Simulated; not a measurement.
Nudged elastic band, with input and output: CH7BN (part 1 of 2)

CH7BN, multiplicity 2, computed with UKS BHLYP/def2-SVP.

The run did not end well. It belongs to a series of runs on one base structure; here: band between the two ends.

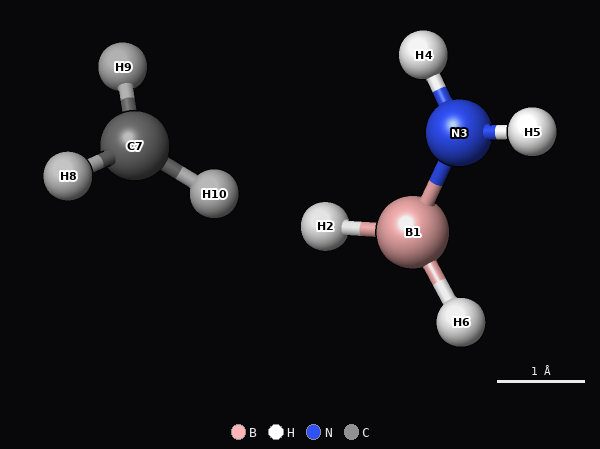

The structure as given in the input (ball-and-stick view, seen at a tilt; atoms are numbered from 1 in the order of the input). Bond lengths as drawn: B–H 1.20 Å, B–N 1.38 Å, C–H 1.08 Å and H–N 1.00 Å.

### Input
```yaml
crystal:
  periodic: [false, false, false]
  atoms:
    - { symbol: B, position_ang: [0.015342, 0.173145, -0.689582] }
    - { symbol: H, position_ang: [-0.210114, -0.156766, 0.442594] }
    - { symbol: "N", position_ang: [1.29097, 0.014978, -1.19802] }
    - { symbol: H, position_ang: [2.051989, -0.366697, -0.664686] }
    - { symbol: H, position_ang: [1.544939, 0.26907, -2.136005] }
    - { symbol: H, position_ang: [-0.842281, 0.63776, -1.389295] }
    - { symbol: C, position_ang: [0.014638, -0.141851, 4.036239] }
    - { symbol: H, position_ang: [-0.50243, -1.090191, 3.963265] }
    - { symbol: H, position_ang: [0.839434, -0.026514, 4.728092] }
    - { symbol: H, position_ang: [-0.287987, 0.686965, 3.408897] }
magnetization:
  spin_polarized: true
  initial_magnetization: 1
basis:
  gaussian: { orbitals: def2-SVP }
hamiltonian:
  xc: { name: BHLYP }
neb:
  order_check: false
  images: 8
  f_tol: 0.03
  max_iterations: 60
  climbing: false
  final_atoms:
    - { symbol: B, position_ang: [0.07427944, -0.22117904, -0.90568049] }
    - { symbol: H, position_ang: [-0.49048215, -0.51113342, 2.21632119] }
    - { symbol: "N", position_ang: [1.40615247, 0.01733288, -1.13617993] }
    - { symbol: H, position_ang: [2.10222271, -0.70837973, -1.15135834] }
    - { symbol: H, position_ang: [1.78653658, 0.93736773, -1.30100067] }
    - { symbol: H, position_ang: [-0.78555634, 0.61346059, -0.87682487] }
    - { symbol: C, position_ang: [-0.13402116, -0.12764988, 3.1744502] }
    - { symbol: H, position_ang: [-0.53518764, -0.74027268, 3.98416867] }
    - { symbol: H, position_ang: [0.95693026, -0.16387992, 3.19718856] }
    - { symbol: H, position_ang: [-0.46637417, 0.90423248, 3.30041468] }
  initial_path:
    images:
      - { positions_ang: [[0.015342, 0.173145, -0.689582], [-0.210114, -0.156766, 0.442594], [1.29097, 0.014978, -1.19802], [2.051989, -0.366697, -0.664686], [1.544939, 0.26907, -2.136005], [-0.842281, 0.63776, -1.389295], [0.014638, -0.141851, 4.036239], [-0.50243, -1.090191, 3.963265], [0.839434, -0.026514, 4.728092], [-0.287987, 0.686965, 3.408897]] }
      - { positions_ang: [[0.01260604, 0.14064638, -0.53651492], [-0.16361503, -0.12047584, 0.66403325], [1.30337415, 0.01087885, -1.10349363], [1.99279575, -0.49224141, -0.74729242], [1.6076093, 0.41015233, -1.89172566], [-0.88296692, 0.51093384, -1.21346474], [0.01034373, -0.11330579, 3.77239133], [-0.52362296, -1.04375433, 3.79489157], [0.88344716, -0.0428861, 4.39319545], [-0.32547123, 0.73995106, 3.36947876]] }
      - { positions_ang: [[0.00987008, 0.10814775, -0.38344784], [-0.11711605, -0.08418568, 0.8854725], [1.3157783, 0.0067797, -1.00896725], [1.93360251, -0.61778581, -0.82989884], [1.67027961, 0.55123467, -1.64744632], [-0.92365284, 0.38410768, -1.03763449], [0.00604946, -0.08476057, 3.50854366], [-0.54481592, -0.99731765, 3.62651815], [0.92746032, -0.05925821, 4.05829891], [-0.36295546, 0.79293712, 3.33006053]] }
      - { positions_ang: [[0.00713413, 0.07564913, -0.23038076], [-0.07061708, -0.04789552, 1.10691174], [1.32818245, 0.00268055, -0.91444088], [1.87440926, -0.74333022, -0.91250525], [1.73294991, 0.692317, -1.40316698], [-0.96433876, 0.25728152, -0.86180423], [0.00175519, -0.05621536, 3.24469599], [-0.56600889, -0.95088098, 3.45814472], [0.97147348, -0.07563031, 3.72340236], [-0.4004397, 0.84592319, 3.29064229]] }
      - { positions_ang: [[0.00439817, 0.0431505, -0.07731368], [-0.02411811, -0.01160536, 1.32835099], [1.3405866, -0.0014186, -0.81991451], [1.81521601, -0.86887463, -0.99511167], [1.79562021, 0.83339934, -1.15888764], [-1.00502468, 0.13045536, -0.68597398], [-0.00253908, -0.02767015, 2.98084832], [-0.58720185, -0.90444431, 3.28977129], [1.01548664, -0.09200241, 3.38850582], [-0.43792393, 0.89890925, 3.25122406]] }
      - { positions_ang: [[0.01094677, -0.00066328, -0.10132463], [-0.05527013, -0.05097951, 1.52543179], [1.35338465, -0.00115695, -0.81304339], [1.82079753, -0.90683937, -1.04918638], [1.82246439, 0.90765464, -1.06610938], [-0.99872194, 0.12775543, -0.62903285], [-0.01905676, -0.02609225, 2.88509401], [-0.59084159, -0.86556449, 3.29209392], [1.02854178, -0.10726529, 3.21840544], [-0.45774472, 0.92305008, 3.23917046]] }
      - { positions_ang: [[0.02677994, -0.05579222, -0.30241359], [-0.16407313, -0.16601799, 1.69815414], [1.36657661, 0.00346551, -0.89382753], [1.89115383, -0.85722446, -1.07472937], [1.81348244, 0.91508291, -1.1248322], [-0.94543054, 0.24918172, -0.69098086], [-0.04779786, -0.05148166, 2.95743306], [-0.5769281, -0.83424154, 3.46511261], [1.0106389, -0.12141895, 3.21310122], [-0.45990208, 0.91834568, 3.25448152]] }
      - { positions_ang: [[0.04261311, -0.11092116, -0.50350256], [-0.27287614, -0.28105647, 1.87087649], [1.37976856, 0.00808797, -0.97461166], [1.96151012, -0.80760955, -1.10027236], [1.80450048, 0.92251119, -1.18355502], [-0.89213914, 0.37060801, -0.75292886], [-0.07653896, -0.07687107, 3.02977211], [-0.56301461, -0.80291859, 3.6381313], [0.99273602, -0.1355726, 3.207797], [-0.46205945, 0.91364128, 3.26979257]] }
      - { positions_ang: [[0.05844628, -0.1660501, -0.70459152], [-0.38167915, -0.39609495, 2.04359884], [1.39296052, 0.01271042, -1.0553958], [2.03186642, -0.75799464, -1.12581535], [1.79551853, 0.92993946, -1.24227785], [-0.83884774, 0.4920343, -0.81487686], [-0.10528006, -0.10226047, 3.10211115], [-0.54910113, -0.77159564, 3.81114999], [0.97483314, -0.14972626, 3.20249278], [-0.46421681, 0.90893688, 3.28510362]] }
      - { positions_ang: [[0.07427944, -0.22117904, -0.90568049], [-0.49048215, -0.51113342, 2.21632119], [1.40615247, 0.01733288, -1.13617993], [2.10222271, -0.70837973, -1.15135834], [1.78653658, 0.93736773, -1.30100067], [-0.78555634, 0.61346059, -0.87682487], [-0.13402116, -0.12764988, 3.1744502], [-0.53518764, -0.74027268, 3.98416867], [0.95693026, -0.16387992, 3.19718856], [-0.46637417, 0.90423248, 3.30041468]] }
```

Run as:
```bash
dft run input.yaml --threads 2 --pin off --max-ram 3072MiB --backend cpu --events-out ev --progress --plain --runs-dir out
```

### The program's output
```
Engine: dft, aarch64-unknown-linux-gnu
Functional definition: BHLYP
  parameter a = 0.5
  exchange = (1 - a)*b88_x + a*exact_x
  correlation = lyp_c
871 factors; integrals over basis functions are off by at most 4.4e-4 eV
mean field evaluation 1: about -3307.7321 eV, gradient 3.1e1 eV
mean field evaluation 2: about -3308.3828 eV, gradient 2.9e1 eV
mean field evaluation 4: about -3311.8301 eV, gradient 7.7e-1 eV
mean field evaluation 8: about -3311.8945 eV, gradient 8.7e-2 eV
mean field evaluation 16: about -3311.8946 eV, gradient 1.6e-4 eV
mean field -3311.89462931 eV, -121.7098827443 hartree, gradient 4.3e-6 eV, S^2 0.754598; 0 other end points of the search recorded, 0 dependent functions left out
the calculation of the forces begins
reference -3311.89481789 eV, -121.7098896745 hartree; 13, 12 occupied and 64, 65 virtual orbitals, 871 factors
871 factors; integrals over basis functions are off by at most 8.4e-4 eV
mean field evaluation 32: about -3311.8784 eV, gradient 1.3e-3 eV
mean field -3311.87837300 eV, -121.7092853359 hartree, gradient 1.6e-5 eV, S^2 0.752170; 0 other end points of the search recorded, 0 dependent functions left out
[... from here on the field's lines of each further geometry are left out, up to the last ...]
NEB iter   1: max|band force component| = 8.184e0 eV/Å  barrier→ = 2.3647 eV  barrier← = 2.3485 eV  Δτ_max = 0.1970 Å  (337 SCF iters)
NEB iter   2: max|band force component| = 2.166e0 eV/Å  barrier→ = 1.8337 eV  barrier← = 1.8174 eV  Δτ_max = 0.1997 Å  (279 SCF iters)
NEB iter   3: max|band force component| = 1.645e0 eV/Å  barrier→ = 1.1644 eV  barrier← = 1.1481 eV  Δτ_max = 0.1989 Å  (270 SCF iters)
NEB iter   4: max|band force component| = 1.402e0 eV/Å  barrier→ = 0.8555 eV  barrier← = 0.8393 eV  Δτ_max = 0.1985 Å  (275 SCF iters)
NEB iter   5: max|band force component| = 5.628e0 eV/Å  barrier→ = 1.1510 eV  barrier← = 1.1347 eV  Δτ_max = 0.1041 Å  (271 SCF iters)
NEB iter   6: max|band force component| = 9.790e-1 eV/Å  barrier→ = 1.0049 eV  barrier← = 0.9887 eV  Δτ_max = 0.1952 Å  (271 SCF iters)
NEB iter   7: max|band force component| = 3.588e0 eV/Å  barrier→ = 0.7986 eV  barrier← = 0.7824 eV  Δτ_max = 0.1001 Å  (275 SCF iters)
NEB iter   8: max|band force component| = 1.282e0 eV/Å  barrier→ = 0.6113 eV  barrier← = 0.5950 eV  Δτ_max = 0.2000 Å  (266 SCF iters)
NEB iter   9: max|band force component| = 8.942e-1 eV/Å  barrier→ = 0.5001 eV  barrier← = 0.4839 eV  Δτ_max = 0.1997 Å  (266 SCF iters)
NEB iter  10: max|band force component| = 5.972e-1 eV/Å  barrier→ = 0.5591 eV  barrier← = 0.5428 eV  Δτ_max = 0.1994 Å  (262 SCF iters)
NEB iter  11: max|band force component| = 7.747e-1 eV/Å  barrier→ = 0.6466 eV  barrier← = 0.6303 eV  Δτ_max = 0.1016 Å  (260 SCF iters)
NEB iter  12: max|band force component| = 5.706e-1 eV/Å  barrier→ = 0.7553 eV  barrier← = 0.7390 eV  Δτ_max = 0.1014 Å  (262 SCF iters)
NEB iter  13: max|band force component| = 1.238e0 eV/Å  barrier→ = 0.8850 eV  barrier← = 0.8687 eV  Δτ_max = 0.0503 Å  (266 SCF iters)
NEB iter  14: max|band force component| = 5.331e-1 eV/Å  barrier→ = 0.8124 eV  barrier← = 0.7961 eV  Δτ_max = 0.1009 Å  (276 SCF iters)
NEB iter  15: max|band force component| = 9.223e-1 eV/Å  barrier→ = 0.6641 eV  barrier← = 0.6478 eV  Δτ_max = 0.0501 Å  (270 SCF iters)
NEB iter  16: max|band force component| = 1.088e0 eV/Å  barrier→ = 0.5918 eV  barrier← = 0.5755 eV  Δτ_max = 0.0253 Å  (264 SCF iters)
NEB iter  17: max|band force component| = 1.014e0 eV/Å  barrier→ = 0.5356 eV  barrier← = 0.5193 eV  Δτ_max = 0.0503 Å  (243 SCF iters)
NEB iter  18: max|band force component| = 1.059e0 eV/Å  barrier→ = 0.4340 eV  barrier← = 0.4178 eV  Δτ_max = 0.1001 Å  (279 SCF iters)
NEB iter  19: max|band force component| = 9.088e-1 eV/Å  barrier→ = 0.2684 eV  barrier← = 0.2521 eV  Δτ_max = 0.2000 Å  (274 SCF iters)
NEB iter  20: max|band force component| = 2.013e0 eV/Å  barrier→ = 0.4337 eV  barrier← = 0.4174 eV  Δτ_max = 0.1030 Å  (268 SCF iters)
NEB iter  21: max|band force component| = 2.998e0 eV/Å  barrier→ = 0.3172 eV  barrier← = 0.3010 eV  Δτ_max = 0.0512 Å  (256 SCF iters)
NEB iter  22: max|band force component| = 1.118e0 eV/Å  barrier→ = 0.3571 eV  barrier← = 0.3409 eV  Δτ_max = 0.0999 Å  (251 SCF iters)
NEB iter  23: max|band force component| = 1.321e0 eV/Å  barrier→ = 0.4667 eV  barrier← = 0.4505 eV  Δτ_max = 0.0511 Å  (266 SCF iters)
NEB iter  24: max|band force component| = 7.766e-1 eV/Å  barrier→ = 0.5341 eV  barrier← = 0.5179 eV  Δτ_max = 0.0507 Å  (250 SCF iters)
NEB iter  25: max|band force component| = 5.722e-1 eV/Å  barrier→ = 0.5752 eV  barrier← = 0.5590 eV  Δτ_max = 0.0999 Å  (269 SCF iters)
NEB iter  26: max|band force component| = 6.246e-1 eV/Å  barrier→ = 0.9080 eV  barrier← = 0.8918 eV  Δτ_max = 0.1003 Å  (261 SCF iters)
NEB iter  27: max|band force component| = 1.076e0 eV/Å  barrier→ = 1.1940 eV  barrier← = 1.1778 eV  Δτ_max = 0.0501 Å  (267 SCF iters)
NEB iter  28: max|band force component| = 1.058e0 eV/Å  barrier→ = 1.2842 eV  barrier← = 1.2679 eV  Δτ_max = 0.0250 Å  (270 SCF iters)
NEB iter  29: max|band force component| = 1.277e0 eV/Å  barrier→ = 1.2782 eV  barrier← = 1.2620 eV  Δτ_max = 0.0503 Å  (249 SCF iters)
NEB iter  30: max|band force component| = 1.453e0 eV/Å  barrier→ = 1.1192 eV  barrier← = 1.1029 eV  Δτ_max = 0.1026 Å  (266 SCF iters)
NEB iter  31: max|band force component| = 1.591e0 eV/Å  barrier→ = 0.7046 eV  barrier← = 0.6883 eV  Δτ_max = 0.0995 Å  (259 SCF iters)
NEB iter  32: max|band force component| = 1.203e0 eV/Å  barrier→ = 0.4713 eV  barrier← = 0.4551 eV  Δτ_max = 0.0510 Å  (266 SCF iters)
NEB iter  33: max|band force component| = 1.248e0 eV/Å  barrier→ = 0.3677 eV  barrier← = 0.3514 eV  Δτ_max = 0.0501 Å  (268 SCF iters)
NEB iter  34: max|band force component| = 1.232e0 eV/Å  barrier→ = 0.2791 eV  barrier← = 0.2628 eV  Δτ_max = 0.1014 Å  (272 SCF iters)
NEB iter  35: max|band force component| = 1.260e0 eV/Å  barrier→ = 0.2371 eV  barrier← = 0.2208 eV  Δτ_max = 0.0501 Å  (273 SCF iters)
NEB iter  36: max|band force component| = 8.346e-1 eV/Å  barrier→ = 0.1309 eV  barrier← = 0.1146 eV  Δτ_max = 0.1017 Å  (280 SCF iters)
NEB iter  37: max|band force component| = 9.738e-1 eV/Å  barrier→ = 0.0833 eV  barrier← = 0.0670 eV  Δτ_max = 0.0513 Å  (273 SCF iters)
NEB iter  38: max|band force component| = 8.482e-1 eV/Å  barrier→ = 0.1282 eV  barrier← = 0.1119 eV  Δτ_max = 0.0252 Å  (276 SCF iters)
NEB iter  39: max|band force component| = 7.745e-1 eV/Å  barrier→ = 0.1100 eV  barrier← = 0.0937 eV  Δτ_max = 0.0502 Å  (243 SCF iters)
NEB iter  40: max|band force component| = 7.640e-1 eV/Å  barrier→ = 0.1283 eV  barrier← = 0.1120 eV  Δτ_max = 0.0999 Å  (278 SCF iters)
NEB iter  41: max|band force component| = 9.758e-1 eV/Å  barrier→ = 0.1436 eV  barrier← = 0.1273 eV  Δτ_max = 0.0507 Å  (271 SCF iters)
NEB iter  42: max|band force component| = 4.193e-1 eV/Å  barrier→ = 0.1758 eV  barrier← = 0.1595 eV  Δτ_max = 0.1031 Å  (266 SCF iters)
NEB iter  43: max|band force component| = 5.829e-1 eV/Å  barrier→ = 0.2359 eV  barrier← = 0.2197 eV  Δτ_max = 0.0502 Å  (264 SCF iters)
NEB iter  44: max|band force component| = 2.320e-1 eV/Å  barrier→ = 0.1941 eV  barrier← = 0.1778 eV  Δτ_max = 0.1003 Å  (274 SCF iters)
NEB iter  45: max|band force component| = 3.320e-1 eV/Å  barrier→ = 0.1506 eV  barrier← = 0.1343 eV  Δτ_max = 0.0504 Å  (270 SCF iters)
NEB iter  46: max|band force component| = 4.646e-1 eV/Å  barrier→ = 0.1266 eV  barrier← = 0.1103 eV  Δτ_max = 0.0250 Å  (272 SCF iters)
NEB iter  47: max|band force component| = 2.145e-1 eV/Å  barrier→ = 0.1176 eV  barrier← = 0.1013 eV  Δτ_max = 0.0500 Å  (226 SCF iters)
NEB iter  48: max|band force component| = 6.739e-1 eV/Å  barrier→ = 0.1059 eV  barrier← = 0.0896 eV  Δτ_max = 0.0250 Å  (252 SCF iters)
NEB iter  49: max|band force component| = 2.264e-1 eV/Å  barrier→ = 0.0929 eV  barrier← = 0.0767 eV  Δτ_max = 0.0501 Å  (253 SCF iters)
NEB iter  50: max|band force component| = 2.087e-1 eV/Å  barrier→ = 0.0772 eV  barrier← = 0.0609 eV  Δτ_max = 0.0252 Å  (261 SCF iters)
NEB iter  51: max|band force component| = 3.087e-1 eV/Å  barrier→ = 0.0684 eV  barrier← = 0.0521 eV  Δτ_max = 0.0125 Å  (233 SCF iters)
NEB iter  52: max|band force component| = 7.652e-2 eV/Å  barrier→ = 0.0635 eV  barrier← = 0.0473 eV  Δτ_max = 0.0250 Å  (223 SCF iters)
NEB iter  53: max|band force component| = 1.144e-1 eV/Å  barrier→ = 0.0551 eV  barrier← = 0.0388 eV  Δτ_max = 0.0125 Å  (225 SCF iters)
NEB iter  54: max|band force component| = 9.778e-2 eV/Å  barrier→ = 0.0527 eV  barrier← = 0.0365 eV  Δτ_max = 0.0063 Å  (214 SCF iters)
NEB iter  55: max|band force component| = 5.010e-2 eV/Å  barrier→ = 0.0515 eV  barrier← = 0.0353 eV  Δτ_max = 0.0125 Å  (213 SCF iters)
NEB iter  56: max|band force component| = 6.560e-2 eV/Å  barrier→ = 0.0505 eV  barrier← = 0.0342 eV  Δτ_max = 0.0063 Å  (208 SCF iters)
NEB iter  57: max|band force component| = 5.039e-2 eV/Å  barrier→ = 0.0507 eV  barrier← = 0.0344 eV  Δτ_max = 0.0063 Å  (212 SCF iters)
NEB iter  58: max|band force component| = 6.514e-2 eV/Å  barrier→ = 0.0490 eV  barrier← = 0.0327 eV  Δτ_max = 0.0031 Å  (211 SCF iters)
NEB iter  59: max|band force component| = 4.151e-2 eV/Å  barrier→ = 0.0487 eV  barrier← = 0.0324 eV  Δτ_max = 0.0063 Å  (204 SCF iters)
the calculation of the forces begins
reference -3311.89595246 eV, -121.7099313692 hartree; 13, 12 occupied and 64, 65 virtual orbitals, 871 factors
these checks for a lower state are left out or cut short: starts, cluster_reference, orbital_swaps, neighbouring_geometries, increment
871 factors; integrals over basis functions are off by at most 1.1e-3 eV
mean field -3311.89923985 eV, -121.7100521786 hartree, gradient 2.1e-5 eV, S^2 0.752117; 0 other end points of the search recorded, 0 dependent functions left out
the calculation of the forces begins
reference -3311.89941936 eV, -121.7100587753 hartree; 13, 12 occupied and 64, 65 virtual orbitals, 871 factors
NEB iter  60: max|band force component| = 4.215e-2 eV/Å  barrier→ = 0.0472 eV  barrier← = 0.0310 eV  Δτ_max = 0.0063 Å  (212 SCF iters)
```

Cost: the BHLYP/def2-SVP path search behind this (10 atoms in its input) lasted 12 min of wall time on 2 threads of Arm Neoverse V2, with a peak memory of 0.2 GiB. The host was shared with other jobs. The program was a development build.
